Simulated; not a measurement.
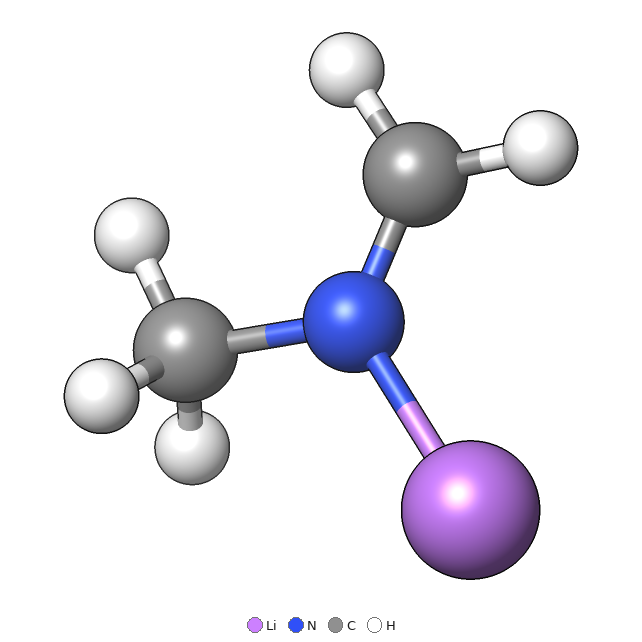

Charge +1, singlet. The geometry was computed by an optimisation with PBE0-D4/def2-TZVP. No frequency run is at hand to confirm it as a minimum. Method: RKS PBE-D4/def2-TZVPP.

Estimate the dispersion correction.

Answer. −10.6 kJ/mol.

Cost: the PBE-D4/def2-TZVPP run behind this (9 atoms in its input) took 1.9 s of wall time on 2 threads of Arm Neoverse V1. The host was shared, and the program was a development build.
